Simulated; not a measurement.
## What BeMoS3 (built on the sites of a database entry of BaMoO3) distorts into

Aim: this structure of BeMoS3 (built on the sites of a database entry of BaMoO3) is to be tested for unstable modes, and one is followed downhill.

Main program and level: unnamed code; DFT PBEsol, scalar-relativistic, plane waves, PAW.

The structure was built from a prototype and need not be the compound's stable phase.

## 1. Starting point

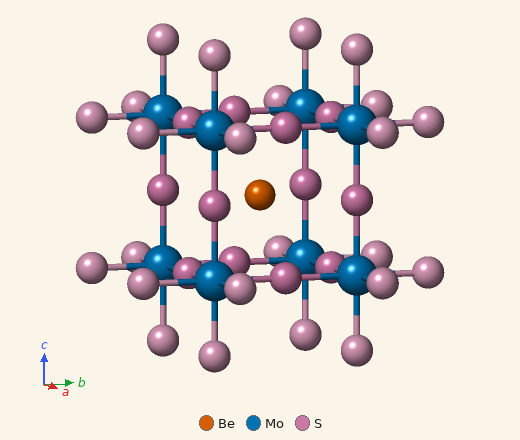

The cell as given, slightly off an axis (beryllium orange, molybdenum blue, sulfur pink). Some periodic images of atoms are drawn too.

## 2. Phonons on a q mesh

The cell comes from relaxations at this level that are not shown. Stability and thermal properties need the whole zone. Linear response on a 2×2×2 q mesh gives force constants as far as a supercell of that size would.

input.yaml reads:

```yaml
crystal:
  lattice:
    - [4.6206887221, 0.0, 0.0]
    - [0.0, 4.6206887221, 0.0]
    - [0.0, 0.0, 4.6206887221]
  atoms:
    - { symbol: Be, position: [0.5, 0.5, 0.5] }
    - { symbol: Mo, position: [0.0, 0.0, 0.0] }
    - { symbol: S, position: [0.0, 0.5, 0.0] }
    - { symbol: S, position: [0.0, 0.0, 0.5] }
    - { symbol: S, position: [0.5, 0.0, 0.0] }
kpoints:
  mp_grid: { grid: [6, 6, 6] }
hamiltonian:
  xc: pbesol
scf:
  occupations: { method: methfessel_paxton, width: 0.15 }
output:
  eigenvalues: true
phonons:
  method: dfpt
  qmesh: [2, 2, 2]
  temperatures: { t_max: 1000, t_step: 50 }
  qpath:
    path:
      - [[0.0, 0.0, 0.0], [0.0, 0.5, 0.0], [0.5, 0.5, 0.0], [0.0, 0.0, 0.0], [0.5, 0.5, 0.5], [0.0, 0.5, 0.0]]
      - [[0.5, 0.5, 0.5], [0.5, 0.5, 0.0]]
    npoints: 10
```

Launch:

```console
dft run input.yaml --threads 8 --pin off --max-ram 14336MiB --backend cpu --events-out ev --progress --plain --runs-dir out
```

Numbers of over 12 decimals in the logs are rounded to 6 here.

What it wrote:

```text
Engine: dft, x86_64-unknown-linux-gnu
Pseudopotentials: kind: paw
Pseudopotential: Be, paw, valence charge 2, recommended cutoff 420 eV (normal), Be.paw
Pseudopotential: Mo, paw, valence charge 14, recommended cutoff 420 eV (normal), Mo.paw
Pseudopotential: S, paw, valence charge 6, recommended cutoff 420 eV (normal), S.paw
Functional definition: PBEsol
  exchange = pbesol_x
  correlation = pbesol_c
Crystal: 5 atoms, lattice volume = 98.655 Å³
Basis set: ecut = 420 eV, 1935 PW (Γ), exchange–correlation on 64×64×64 points (8 copies of the dense FFT grid, shifted against one another)
Bands: 22, of which v1, the nominal top of the filled ones, is band 17 counted from 1 (16 counted from 0)
Symmetry: 48 space group operations
k-points: 20 of 216
Non-local potential: Be, projectors of the file, l = 0: 2, l = 1: 2, l = 2: 1
Non-local potential: Mo, projectors of the file, l = 0: 3, l = 1: 2, l = 2: 2, l = 3: 1
Non-local potential: S, projectors of the file, l = 0: 2, l = 1: 2, l = 2: 2
PAW form: soft (Blöchl's): semilocal exchange-correlation on the pseudo side does not see the compensation charge
PAW frozen core: Be, regenerated for the run's functional, and the local potential with it (the file was generated under x = pbe(κ = 0.804, μ = 0.219515), c = pbe(β = 0.066725))
PAW frozen core: Mo, regenerated for the run's functional, and the local potential with it (the file was generated under x = pbe(κ = 0.804, μ = 0.219515), c = pbe(β = 0.066725))
PAW frozen core: S, regenerated for the run's functional, and the local potential with it (the file was generated under x = pbe(κ = 0.804, μ = 0.219515), c = pbe(β = 0.066725))
PAW one-centre angular grid: Be, 110 points (default); XC on 64 Gauss nodes
PAW one-centre angular grid: Mo, 590 points (default); XC on 64 Gauss nodes
PAW one-centre angular grid: S, 110 points (default); XC on 64 Gauss nodes
Initial density: superposition of atomic densities (neutral atoms: chi_scale 0, normalization atom), corrected by the library's trained network
Initial wavefunctions: pseudopotential atomic-orbital guess
Functional: x = pbesol(κ = 0.804, μ = 0.123457), c = pbesol(β = 0.046)
SCF iter   1: F=—  HF=-7640.298257 eV  |F-HF|=—  |Δ(HF+E_count)|=         —  Δρ=4.25e-3  dr2=4.48e-2  ethr=1.77e-3  ⟨swp⟩=6.8  Hψ=4775  notcnv=0
automatic band count: the SCF goes on with 27 bands, as 22 were too few: they end inside the smearing window of the response
preconditioner: auto → Kerker (q_TF=auto, 2.284 Å⁻¹)  [metal: Δε(μ)=0.025 eV  Ē_g=9.166 eV  σ=0.150 eV  W_gap=0.14  n_scr=18 (ndim 8)  ℏωp=19.1 eV  f_vac=0.000  D(μ)=5.06/eV (n_scr^D=56)]
SCF iter   2: F=—  HF=-7640.293946 eV  |F-HF|=—  |Δ(HF+E_count)|=   4.31e-3  S|Δr|=    0.00e0  Δρ=2.79e-3  dr2=2.20e-2  ethr=1.32e-4  ⟨swp⟩=1.0  Hψ=700  notcnv=0
preconditioner: auto → Resta (q_TF=auto, 2.284 Å⁻¹)  ε∞=5.3  [insulator: Δε(μ)=0.163 eV  Ē_g=9.156 eV  σ=0.150 eV  W_gap=0.55  n_scr=18 (ndim 8)  ℏωp=19.1 eV  f_vac=0.000  D(μ)=5.13/eV (n_scr^D=56)  ε∞_Penn≈5.3]
SCF iter   3: F=—  HF=-7640.290170 eV  |F-HF|=—  |Δ(HF+E_count)|=   3.78e-3  S|Δr|=    0.00e0  Δρ=5.94e-4  dr2=4.37e-4  ethr=6.46e-5  ⟨swp⟩=1.4  Hψ=503  notcnv=0
SCF iter   4: F=—  HF=-7640.290096 eV  |F-HF|=—  |Δ(HF+E_count)|=   7.39e-5  S|Δr|=    0.00e0  Δρ=2.13e-4  dr2=7.40e-5  ethr=1.29e-6  ⟨swp⟩=2.4  Hψ=687  notcnv=0
SCF iter   5: F=—  HF=-7640.290083 eV  |F-HF|=—  |Δ(HF+E_count)|=   1.26e-5  S|Δr|=    0.00e0  Δρ=3.50e-5  dr2=1.81e-6  ethr=2.18e-7  ⟨swp⟩=1.6  Hψ=506  notcnv=0
SCF iter   6: F=—  HF=-7640.290082 eV  |F-HF|=—  |Δ(HF+E_count)|=   1.39e-6  S|Δr|=    0.00e0  Δρ=6.23e-6  dr2=2.64e-8  ethr=5.32e-9  ⟨swp⟩=2.6  Hψ=756  notcnv=0
SCF iter   7: F=—  HF=-7640.290082 eV  |F-HF|=—  |Δ(HF+E_count)|=   3.77e-9  S|Δr|=    0.00e0  Δρ=1.60e-6  dr2=4.12e-9  ethr=7.78e-11  ⟨swp⟩=2.5  Hψ=807  notcnv=0
SCF iter   8: F=—  HF=-7640.290082 eV  |F-HF|=—  |Δ(HF+E_count)|=  6.46e-11  S|Δr|=    0.00e0  Δρ=4.60e-7  dr2=2.95e-10  ethr=1.21e-11  ⟨swp⟩=1.2  Hψ=537  notcnv=0
SCF iter   9: F=-7640.290082 eV  HF=-7640.290082 eV  |F-HF|=3.64e-12  |Δ(HF+E_count)|=  4.55e-11  S|Δr|=    0.00e0  Δρ=3.94e-8  dr2=1.57e-12  ethr=1.00e-12  ⟨swp⟩=8.3  Hψ=2876  notcnv=0
SCF 1 converged in 9 iterations: F = -7640.290082 eV  dr2 = 1.57e-12
  greatest PAW one-centre occupation: 0.999 electrons in one spin orbital (limit 2), on the Mo atom at site 1 (counted from 0), in its partial waves of l = 0
Initial density: read from a saved state, or passed on in memory by an earlier SCF of this step, an earlier step, the calling program or the single point that the run made first
iter 1 solved again at ethr=2.18e-7 eV; its pass at ethr=3.10e-3 eV (dr2=7.41e-5 eV) is discarded
SCF iter   1: F=—  HF=-7640.290078 eV  |F-HF|=—  |Δ(HF+E_count)|=         —  Δρ=7.88e-7  dr2=8.85e-10  ethr=2.18e-7  ⟨swp⟩=3.0  Hψ=3317  notcnv=0
eigensolver tolerance schedule: the retry pair's looser diagonalisation over-reported the residual by 83698.06 of it (diagonalisation noise at an unbounded share of the residual, at the tolerance the schedule requests for it); recorded, not acted on — ethr = c·dr2/N_el stays at c = 1.0e-1
preconditioner: auto → Resta (q_TF=auto, 2.284 Å⁻¹)  ε∞=8.4  [insulator: Δε(μ)=0.137 eV  Ē_g=7.028 eV  σ=0.150 eV  W_gap=0.52  n_scr=18 (ndim 8)  ℏωp=19.1 eV  f_vac=0.000  D(μ)=5.22/eV (n_scr^D=56)  ε∞_Penn≈8.4]
SCF iter   2: F=—  HF=-7640.290082 eV  |F-HF|=—  |Δ(HF+E_count)|=   3.49e-6  S|Δr|=    0.00e0  Δρ=4.11e-7  dr2=2.83e-10  ethr=2.60e-12  ⟨swp⟩=3.5  Hψ=1138  notcnv=0
SCF iter   3: F=—  HF=-7640.290082 eV  |F-HF|=—  |Δ(HF+E_count)|=  2.00e-11  S|Δr|=    0.00e0  Δρ=2.64e-7  dr2=1.11e-10  ethr=1.00e-12  ⟨swp⟩=1.0  Hψ=440  notcnv=0
SCF iter   4: F=—  HF=-7640.290082 eV  |F-HF|=—  |Δ(HF+E_count)|=  6.37e-12  S|Δr|=    0.00e0  Δρ=1.00e-7  dr2=1.29e-11  ethr=1.00e-12  ⟨swp⟩=1.0  Hψ=440  notcnv=0
SCF iter   5: F=-7640.290082 eV  HF=-7640.290082 eV  |F-HF|=1.82e-12  |Δ(HF+E_count)|=  2.73e-12  S|Δr|=    0.00e0  Δρ=1.34e-8  dr2=3.13e-13  ethr=1.00e-12  ⟨swp⟩=2.7  Hψ=895  notcnv=0
SCF 2 converged in 5 iterations: F = -7640.290082 eV  dr2 = 3.13e-13
phonons: the bands overlap, so this run is a metal and interpolates without the dipole-dipole term. If the crystal is really an insulator or semiconductor, its LO-TO splitting is missing
NSCF: frozen V_eff on 20 k-points
NSCF: frozen V_eff on 64 k-points
DFPT response loops at q = (0, 0, 0) (fractional): preconditioner auto → Kerker (q_TF=auto, 2.284 Å⁻¹) (partly filled bands, converged f_vac=0.000); β = 1.00, the filter's whole step (`scf.mixing.beta` (0.50) is not read by the response loops under this deck's `scf.mixing.preconditioner`; to damp them name `kerker` or `kerker_dos`, under which they read `scf.mixing.beta`, and type it under 1.00, their step now; both keys bind the ground state too); Broyden in place of MSR1
NSCF: frozen V_eff on 128 k-points
DFPT response loops at q = (0, 0, -0.5) (fractional): mixed as the last ones told, above
NSCF: frozen V_eff on 128 k-points
DFPT response loops at q = (0, -0.5, -0.5) (fractional): mixed as the last ones told, above
NSCF: frozen V_eff on 128 k-points
DFPT response loops at q = (-0.5, -0.5, -0.5) (fractional): mixed as the last ones told, above
SCF converged after 9 iterations
Stability not checked: this state was not tested for a lower state beside it, because cold or Methfessel-Paxton smearing, or corrected tetrahedra, fill the levels in a way that the test cannot read (fill_not_monotonic; see scf.lower_state_search)
Free energy (F): -7640.290082 eV
Harris-Foulkes:  -7640.290082 eV  (|F-HF|=3.64e-12)
Internal energy: -7640.282163 eV  (E = F + TS)
E sigma→0 (E₀):  -7640.288102 eV
Entropy (-TS):   -0.007919 eV (-1.584 meV/atom)
Fermi energy:    7.026543 eV
--- Per-component energies (eV) ---
  E_band       = -237.076610
  E_kinetic    = 773.316236
  E_local      = -2304.886824  (includes V_loc(G=0)·N_el)
  E_nonlocal   = 235.273143
  E_hartree    = 862.695149
  E_xc         = -485.659378
  E_vxc        = -505.349863  (∫ρ·V_xc dr)
  E_paw        = -4953.038154  (= ΣΔE_a)
  E_vpaw       = -160.819622  (= ΣTr[D̂ρ^β])
  E_aug_tail   = 0.000037  (compensation charges beyond the density's cutoff)
  E_ewald      = -1768.387049
  E_core_change = 0.404679  (= ΣΔE_core)
  E_smearing   = -0.007919  (= −TS)
  E_closure    = 0.000000  (closes the sum)
  Σ components = -7640.290082   (vs F -7640.290082, Δ=0.00e0)
--- Band table (eV; the first three rows and the last of 20) ---
  k-point 0: bands = [... 13 lower, 5.6641, 5.6641, 5.6641, 5.9219, 6.3097, 6.3097, 6.3097, 7.7624, ... 6 higher]
  k-point 1: bands = [... 13 lower, 5.3612, 5.4928, 6.0810, 6.0810, 6.6207, 6.9124, 6.9124, 7.7810, ... 6 higher]
  k-point 2: bands = [... 13 lower, 5.1893, 5.3862, 6.1796, 6.1796, 7.6349, 7.8081, 7.9547, 7.9547, ... 6 higher]
  k-point 19: bands = [... 13 lower, 5.6735, 7.2819, 7.2819, 7.2819, 8.2449, 8.2449, 8.2449, 12.3616, ... 6 higher]
--- Phonons (Γ-DFPT): 4 representative perturbations + reference (Σ response iterations 12) ---
  ASR residual: 1.424e-4 → 0.000e0 eV/Å²; symmetrization residual: 1.864e-6 eV/Å²
  ASR residual per site (eV/Å²): 1.42e-4 4.36e-5 2.90e-5 2.90e-5 2.90e-5
  Γ frequencies (cm⁻¹): -282.68 -282.68 -282.68 -113.42 -113.42 -113.42 -42.19 -42.19 -42.19 0.00 0.00 0.00 385.14 385.14 385.14
--- Phonons (arbitrary-q DFPT): 4 irreducible q on the 2×2×2 mesh ---
  q = [0.0000, 0.0000, 0.0000] (star 1, of the zone-centre solve; hermiticity 2.57e-7, symmetrization 1.11e-13): -282.68 -282.68 -282.68 -113.42 -113.42 -113.42 -42.19 -42.19 -42.19 -0.00 -0.00 0.00 385.14 385.14 385.14
  q = [0.0000, 0.0000, -0.5000] (star 3, 9 solved perturbations in 504 linear systems a pass and spin channel, the states on 64 of 216 k-point pairs; hermiticity 3.95e-7, symmetrization 5.55e-8): -247.61 -247.61 -226.40 -152.97 -152.97 -117.84 -53.21 -53.21 63.03 104.84 121.45 121.45 366.72 366.72 453.43
  q = [0.0000, -0.5000, -0.5000] (star 3, 9 solved perturbations in 504 linear systems a pass and spin channel, the states on 64 of 216 k-point pairs; hermiticity 1.51e-7, symmetrization 2.62e-8): -291.07 -291.07 -242.47 -199.47 -81.63 66.05 66.05 70.29 70.29 154.40 154.40 193.65 341.36 345.14 489.53
  q = [-0.5000, -0.5000, -0.5000] (star 1, 4 solved perturbations in 184 linear systems a pass and spin channel, the states on 64 of 216 k-point pairs; hermiticity 2.86e-8, symmetrization 1.73e-8): -264.13 -264.13 -264.13 -201.97 -201.97 -201.97 86.88 86.88 86.88 207.16 207.16 207.16 309.74 309.74 522.22
  sum rule: each row above includes the acoustic sum rule's correction from the zone centre's row sums; it moved no ω² by more than (2.07 cm⁻¹)²
  mesh force constants: q→R imaginary residual 5.58e-18; ASR residual 1.424e-4 → 0.000e0 eV/Å²; symmetrization residual 2.132e-14 eV/Å²
  interpolated dispersion: 62 rows × 15 modes
  density of states and harmonic sums: on the 14×14×14 q-mesh, interpolated from the force constants of a 2×2×2 supercell (no non-analytic term)
  largest difference from the sums on the solved wave vectors: F 3.10e-2 eV, S 4.13e-5 and C_V 1.03e-5 eV/K
  zero-point energy: 0.108106 eV/cell   skipped modes (ω ≤ 0): 843, of them read as no rigid motion or as one in doubt: 840 (7.004e0 modes/cell left out, lowest -291.07 cm⁻¹)   left out of the sums: 4.67e-1 of the cell's modes: C_V's classical limit lies that fraction below 3 k_B per atom; for a crystal, a wire or a layer, F and S can be off by more, and a phonons.interpolated_qmesh denser along its periods is the remedy for the sampling
```

Elapsed: 35 s, on 8 threads of Intel Xeon Platinum 8559C (Emerald Rapids), shared host; peak memory 0.89 GiB; 3.7 min of CPU time.

Numbers from this step:

```yaml
volume_per_atom: 19.73 Å³
gap_on_the_k_mesh: 0 eV
sum_rule_residual_before_enforcement: 1.42e-4 eV/Å²
lowest_frequency_on_the_path: -291.1 cm⁻¹
point_group: m-3m
highest_frequency_on_the_path_or_at_a_solved_wavevector: 522.2 cm⁻¹
highest_optical_mode_at_the_zone_centre_no_lo_to_term: 385.1 cm⁻¹
lowest_optical_zone_centre_mode: -282.7 cm⁻¹
lowest_mode_on_the_q_mesh_acoustic_modes_at_gamma_apart: -291.1 cm⁻¹
```

Frequencies (cm⁻¹) solved at each irreducible wavevector; negative means imaginary. Frequencies by wavevector, by row:

```tsv
q in reciprocal lattice units	star	mode 1	mode 2	mode 3	mode 4	mode 13	mode 14	mode 15
0 0 0	1	-282.7	-282.7	-282.7	-113.4	385.1	385.1	385.1
0 0 -0.5	3	-247.6	-247.6	-226.4	-153	366.7	366.7	453.4
0 -0.5 -0.5	3	-291.1	-291.1	-242.5	-199.5	341.4	345.1	489.5
-0.5 -0.5 -0.5	1	-264.1	-264.1	-264.1	-202	309.7	309.7	522.2
```

Interpolated from a 2×2×2 q mesh. Phonon branches along the path, in cm⁻¹:

```tsv
point	branch 1	branch 2	branch 3	branch 4	branch 12	branch 13	branch 14	branch 15
Γ	-283	-283	-283	-113	0	385	385	385
X	-248	-248	-226	-153	121	367	367	453
M	-291	-291	-242	-200	194	341	345	490
Γ	-283	-283	-283	-113	0	385	385	385
R	-264	-264	-264	-202	207	310	310	522
X	-248	-248	-226	-153	121	367	367	453
jump to R	-264	-264	-264	-202	207	310	310	522
M	-291	-291	-242	-200	194	341	345	490
```

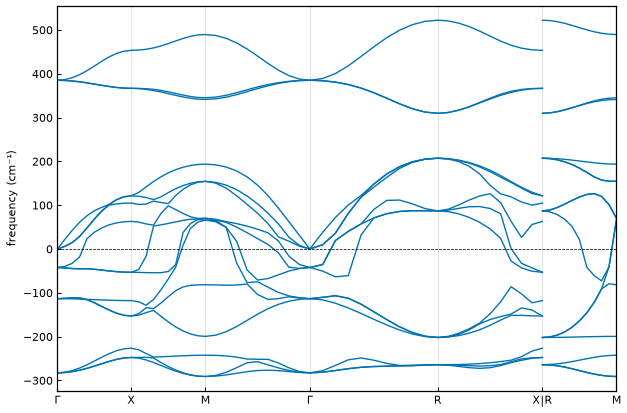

Phonon branches along the path.

Symmetry leaves 4 wavevectors to solve. The lowest mode among them, the acoustic zeros apart, lies at q = (0, -0.5, -0.5) and is imaginary, 291.1i cm⁻¹, so the energy falls along it.

## 3. The mode frozen in, largest atomic shift 0 Å

The mode followed lies at Γ with frequency 282.7i cm⁻¹ and is 3-fold degenerate, one of the unstable modes though not the softest. At small amplitude the distorted cell has space group no. 38 by a symmetry search on the positions. The undistorted cell that holds it gives the zero of energy on the same k mesh.

input.yaml, the sections that differ from step 2:

```yaml
output:
  forces: true
  stress: true
  eigenvalues: true
# crystal, kpoints, hamiltonian, scf: as in step 2
# phonons: removed
```

What it wrote:

```text
[...]
Crystal: 5 atoms, lattice volume = 98.655 Å³
Basis set: ecut = 420 eV, 1935 PW (Γ), exchange–correlation on 64×64×64 points (8 copies of the dense FFT grid, shifted against one another)
Bands: 22, of which v1, the nominal top of the filled ones, is band 17 counted from 1 (16 counted from 0)
Symmetry: 48 space group operations
[...]
k-points: 20 of 216
[...]
k-point 0: bands = [... 13 lower, 5.6642, 5.6642, 5.6642, 5.9219, 6.3097, 6.3097, 6.3097, 7.7625, ... 1 higher]
  k-point 1: bands = [... 13 lower, 5.3612, 5.4929, 6.0810, 6.0810, 6.6207, 6.9125, 6.9125, 7.7811, ... 1 higher]
  k-point 2: bands = [... 13 lower, 5.1893, 5.3862, 6.1796, 6.1796, 7.6349, 7.8082, 7.9547, 7.9547, ... 1 higher]
  k-point 19: bands = [... 13 lower, 5.6735, 7.2819, 7.2819, 7.2819, 8.2449, 8.2449, 8.2449, 12.3616, ... 1 higher]
[key lines of the parts left out:]
SCF converged after 6 iterations
Free energy (F): -7640.290082 eV
Fermi energy:    7.026590 eV
P = ⅓ Tr σ = 0.0067 GPa (0.067 kbar)
```

The job ended after 0.42 s (8 threads; peak memory 0.49 GiB).

This step gave:

```yaml
pressure: 0.006653 GPa
energy_from_the_undistorted_cell: 0 meV/atom
```

The run ends at a pressure of 0.01 GPa.

## 4. The mode frozen in, largest atomic shift 0.6 Å

The atoms are moved along the unstable eigenvector, the largest shift by 0.6 Å, with the cell fixed.

input.yaml, the sections that differ from step 3:

```yaml
crystal:
  lattice:
    - [4.6206887221, 0.0, 0.0]
    - [0.0, 4.6206887221, 0.0]
    - [0.0, 0.0, 4.6206887221]
  atoms:
    - { symbol: Be, position: [0.5, 0.5918183618, 0.5918183618] }
    - { symbol: Mo, position: [0.0, 0.0035214216, 0.0035214216] }
    - { symbol: S, position: [0.0, 0.495711757, -0.0160306178] }
    - { symbol: S, position: [0.0, -0.0160306178, 0.495711757] }
    - { symbol: S, position: [0.5, -0.0160306178, -0.0160306178] }
# kpoints, hamiltonian, scf, output: as in step 3
```

What it wrote:

```text
[...]
Crystal: 5 atoms, lattice volume = 98.655 Å³
Basis set: ecut = 420 eV, 1935 PW (Γ), exchange–correlation on 64×64×64 points (8 copies of the dense FFT grid, shifted against one another)
Bands: 22, of which v1, the nominal top of the filled ones, is band 17 counted from 1 (16 counted from 0)
Symmetry: 4 space group operations
[...]
k-points: 52 of 216 (time reversal used)
[...]
k-point 0: bands = [... 13 lower, 5.3540, 5.5978, 5.7110, 6.0177, 6.2698, 6.4066, 6.7584, 7.9444, ... 1 higher]
  k-point 1: bands = [... 13 lower, 5.3023, 5.3201, 5.9326, 6.1295, 6.7277, 6.9507, 7.1662, 7.9636, ... 1 higher]
  k-point 2: bands = [... 13 lower, 4.9807, 5.3453, 5.9885, 6.2283, 7.7614, 7.9399, 7.9702, 8.1227, ... 1 higher]
  k-point 51: bands = [... 13 lower, 5.9780, 7.0229, 7.2468, 7.2569, 8.2332, 8.2862, 8.3808, 12.0471, ... 1 higher]
[key lines of the parts left out:]
SCF converged after 7 iterations
Free energy (F): -7640.894192 eV
Fermi energy:    7.064884 eV
P = ⅓ Tr σ = 0.1807 GPa (1.807 kbar)
```

Elapsed: 1.1 s, on 8 threads; peak memory 0.5 GiB; 6.5 s of CPU time.

Numbers from this step:

* pressure: 0.1807 GPa
* energy from the undistorted cell: -121.1 meV/atom

The energy, extrapolated to zero smearing, is -121.09 meV/atom against the undistorted cell.

The run ends at a pressure of 0.18 GPa, with forces up to 1.6 eV/Å.

## 5. Energy along the mode, all amplitudes (two of the runs are shown above)

An imaginary frequency means negative curvature, so the energy should fall and then rise again as anharmonic terms take over.

Numbers from this step:

- depth at the lowest point sampled: 121.1 meV/atom
- largest atomic shift at that point: 0.6 Å

Energy from the parent against largest atomic shift:

```tsv
largest atomic shift (Å)	energy from the parent (meV/atom)
0.000	0
0.040	-0.526
0.080	-2.11
0.140	-6.46
0.220	-16.0
0.320	-34.1
0.450	-68.0
0.600	-121
```

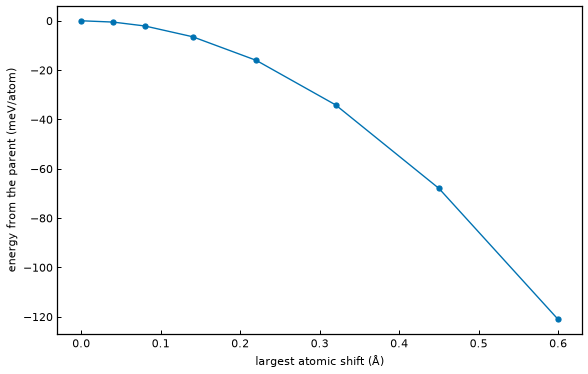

Energy from the parent, plotted against largest atomic shift.

Displacement at unit largest shift by atom:

```tsv
atom	x (Å)	y (Å)	z (Å)	size
Be1	0.000	0.707	0.707	1.000
Mo2	0.000	0.027	0.027	0.038
S3	0.000	-0.033	-0.123	0.127
S4	0.000	-0.123	-0.033	0.127
S5	0.000	-0.123	-0.123	0.174
```

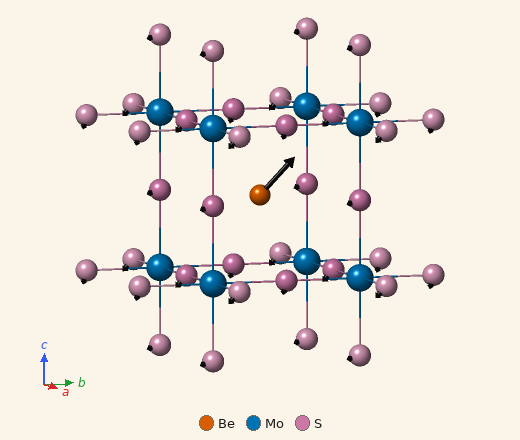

Displacement at unit largest shift as arrows, the longest 1.000 Å. Some periodic images of atoms are drawn too.

The lowest of the steps tried is the last one, at 0.6 Å, 121 meV/atom below the parent; the bottom of the well need not coincide with a step.

(Continued in part 2 of 3.)

[Logs are printed without paths, hosts, clocks, repeated set-up lines and the standing remarks that a program may print on its own settings, such as how far it seeks lower states.]

[Hosts, paths, dates, database ids (printed as entryN), source tags and the programs' standing remarks are cut or masked in the printed files.]
